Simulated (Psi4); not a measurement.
**CH4BeO (BeMe(OH)) at CC2/cc-pVDZ**

What is the energy change on altering one bond length of CH4BeO (BeMe(OH)) at CC2/cc-pVDZ? 

The results are computed with Psi4 1.11.

1 further run of the same task is left out (set aside as unsound or not needed).

## Step 1: Starting point

The species is CH4BeO (7 atoms), meant as a singlet with charge 0. As SMILES, `[CH3][Be][OH]`. The shape comes from GFN2-xTB, which is rough for such elements, and wasn't checked as a minimum.

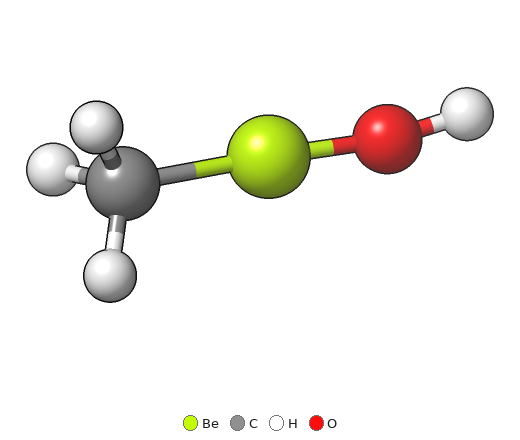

The structure, seen from a chosen angle (beryllium green, carbon grey, hydrogen white, oxygen red).

## Step 2: The energy at CC2/cc-pVDZ

Contents of calc.py:

```python
import psi4

psi4.set_memory('1600 MB')
psi4.set_num_threads(1)
psi4.core.set_output_file('ch4beo.out', False)

mol = psi4.geometry("""
0 1
Be
C 1 1.729129
H 2 1.087673 1 112.97295
H 2 1.087114 3 104.99244 1 122.87406
H 2 1.086822 4 105.07017 3 -110.41227
O 1 1.373319 4 151.89134 2 173.00053
H 6 0.940929 4 167.82618 2 144.64723
""")

options = {'basis': 'cc-pVDZ', 'reference': 'rhf', 'scf_type': 'pk', 'freeze_core': True}
psi4.set_options(options)

e, wfn = psi4.energy('cc2', molecule=mol, return_wfn=True)
print(f'cc2 energy: {e:.10f} Eh')
for k, v in sorted(psi4.core.scalar_variables().items()):
    print(f'{k:45s} {v:18.10f}')
```

The run is started by

```bash
$ python calc.py
```

ch4beo.out:

```text
[...]
  Running in c1 symmetry.
[...]
  Nuclear repulsion =   50.224541426276851
[...]
  Multiplicity = 1
[...]
  Nalpha       = 11
  Nbeta        = 11
[...]
    Number of basis functions: 62
[...]
   @RHF iter   1:  -129.59037856710768   -9.87289e-01   1.00908e-02 ADIIS/DIIS
[...]
   @RHF iter  10:  -129.76783215807112   -1.84173e-11   9.17349e-09 DIIS
[...]
    Orbital Energies [Eh]
    ---------------------
    Doubly Occupied:
       1A    -20.534877     2A    -11.179541     3A     -4.645627
       4A     -1.308686     5A     -0.902641     6A     -0.723081
       7A     -0.520003     8A     -0.519591     9A     -0.498743
      10A     -0.497970    11A     -0.425304
[...]
  @RHF Final Energy:  -129.76783215807112
   => Energetics <=
    Nuclear Repulsion Energy =             50.2245414262768506
    One-Electron Energy =                -276.4726187500440915
    Two-Electron Energy =                  96.4802451656961182
    Total Energy =                       -129.7678321580711156
[...]
 Multipole Moments:
 ------------------------------------------------------------------------------------
     Multipole            Electronic (a.u.)      Nuclear  (a.u.)        Total (a.u.)
 ------------------------------------------------------------------------------------
 L = 1.  Multiply by 2.5417464519 to convert [e a0] to [Debye]
 Dipole X            :          0.0733340           -0.0078594            0.0654746
 Dipole Y            :          0.0520094           -0.1458424           -0.0938330
 Dipole Z            :         -4.2284339            3.7187823           -0.5096516
 Magnitude           :                                                    0.5223373
[...]
      * MP2 total energy                      = -130.146264796363624
[...]
```

Standard output:

```text
cc2 energy: -130.1500404517 Eh
CC D1 DIAGNOSTIC                                    0.0375834153
CC D2 DIAGNOSTIC                                    0.1217621544
CC NEW D1 DIAGNOSTIC                                0.0375834153
CC T1 DIAGNOSTIC                                    0.0146297191
CC2 CORRELATION ENERGY                             -0.3822082936
CC2 TOTAL ENERGY                                 -130.1500404517
CURRENT CORRELATION ENERGY                         -0.3822082936
CURRENT ENERGY                                   -130.1500404517
CURRENT REFERENCE ENERGY                         -129.7678321581
DD SOLVATION ENERGY                                 0.0000000000
HF KINETIC ENERGY                                 129.7764498734
HF POTENTIAL ENERGY                              -259.5442820315
HF TOTAL ENERGY                                  -129.7678321581
HF VIRIAL RATIO                                     1.9999335957
MP2 CORRELATION ENERGY                             -0.3784326383
MP2 DOUBLES ENERGY                                 -0.3784326383
MP2 OPPOSITE-SPIN CORRELATION ENERGY               -0.2872958383
MP2 SAME-SPIN CORRELATION ENERGY                   -0.0911368000
MP2 SINGLES ENERGY                                 -0.0000000000
MP2 TOTAL ENERGY                                 -130.1462647964
NUCLEAR REPULSION ENERGY                           50.2245414263
ONE-ELECTRON ENERGY                              -276.4726187500
PCM POLARIZATION ENERGY                             0.0000000000
PE ENERGY                                           0.0000000000
SCF ITERATION ENERGY                             -129.7678321581
SCF ITERATIONS                                     10.0000000000
SCF TOTAL ENERGY                                 -129.7678321581
TWO-ELECTRON ENERGY                                96.4802451657
```

Run time: 6.9 s. Hardware: 1 thread of Intel Xeon Platinum 8488C (Sapphire Rapids), shared host; peak memory 0.31 GiB.

## Step 3: The distorted shape

Contents of ch4beo.inp:

```
memory 1600 mb

molecule molecule1 {
  0 1
  Be
  C 1 R2
  H 2 R3 1 A3
  H 2 R4 3 A4 1 D4
  H 2 R5 4 A5 3 D5
  O 1 R6 4 A6 2 D6
  H 6 R7 4 A7 2 D7

  R2 = 1.729129
  R3 = 1.087673
  A3 = 112.97295
  R4 = 1.087114
  A4 = 104.99244
  D4 = 122.87406
  R5 = 1.3042
  A5 = 105.07018
  D5 = -110.41227
  R6 = 1.373319
  A6 = 151.89134
  D6 = 173.00053
  R7 = 0.940929
  A7 = 167.82618
  D7 = 144.64723
}

set {
  basis cc-pVDZ
  reference rhf
  scf_type pk
  freeze_core true
}

energy('cc2')
print_variables()
```

The run is started by

```bash
$ psi4 -n 1 ch4beo.inp ch4beo.out
```

ch4beo.out:

```text
[...]
  Running in c1 symmetry.
[...]
  Nuclear repulsion =   49.575375130329007
[...]
  Multiplicity = 1
[...]
  Nalpha       = 11
  Nbeta        = 11
[...]
    Number of basis functions: 62
[...]
   @RHF iter   1:  -129.57059504845961   -1.07666e+00   9.99292e-03 ADIIS/DIIS
[...]
   @RHF iter  11:  -129.74877804508509   -5.11591e-13   1.76776e-09 DIIS
[...]
    Orbital Energies [Eh]
    ---------------------
    Doubly Occupied:
       1A    -20.536376     2A    -11.203768     3A     -4.649220
       4A     -1.310152     5A     -0.884983     6A     -0.724642
       7A     -0.524762     8A     -0.505192     9A     -0.500803
      10A     -0.476294    11A     -0.425071
[...]
  @RHF Final Energy:  -129.74877804508509
   => Energetics <=
    Nuclear Repulsion Energy =             49.5753751303290073
    One-Electron Energy =                -275.1657794029214301
    Two-Electron Energy =                  95.8416262275073478
    Total Energy =                       -129.7487780450850892
[...]
 Multipole Moments:
 ------------------------------------------------------------------------------------
     Multipole            Electronic (a.u.)      Nuclear  (a.u.)        Total (a.u.)
 ------------------------------------------------------------------------------------
 L = 1.  Multiply by 2.5417464519 to convert [e a0] to [Debye]
 Dipole X            :         -0.1546088            0.1385573           -0.0160515
 Dipole Y            :         -0.0841206           -0.0584873           -0.1426080
 Dipole Z            :         -4.3568963            3.7999881           -0.5569083
 Magnitude           :                                                    0.5751013
[...]
      * MP2 total energy                      = -130.129256796778037
[...]
```

It took 7.5 s on 1 thread of Intel Xeon Platinum 8488C (Sapphire Rapids), shared host; peak memory 0.31 GiB.

## Step 4: What came out

Level: CC2/cc-pVDZ, 3 core orbitals frozen.

| quantity | value |
| --- | --- |
| first shape: ground-state or mean-field energy | -130.15004 Eh |
| first shape: HOMO energy (Hartree–Fock orbitals) | -11.57 eV |
| first shape: LUMO energy (Hartree–Fock orbitals) | 3.52 eV |
| first shape: HOMO–LUMO gap (Hartree–Fock orbitals) | 15.10 eV |
| first shape: correlation energy (3 core orbitals frozen) | -382.2 mEh |
| first shape: T1 diagnostic | 0.015 |
| distorted shape: ground-state or mean-field energy | -130.13328 Eh |
| distorted shape: HOMO energy (Hartree–Fock orbitals) | -11.57 eV |
| distorted shape: LUMO energy (Hartree–Fock orbitals) | 3.47 eV |
| distorted shape: HOMO–LUMO gap (Hartree–Fock orbitals) | 15.04 eV |
| distorted shape: correlation energy (3 core orbitals frozen) | -384.5 mEh |
| distorted shape: T1 diagnostic | 0.015 |
| energy change with the C2–H5 bond stretched from 1.087 to 1.304 Å | 0.456 eV |

What this shows: With the C2–H5 bond stretched from 1.087 to 1.304 Å the energy rises by 0.46 eV (44.0 kJ/mol). The first shape isn't relaxed at this level, so the change isn't measured from a minimum.
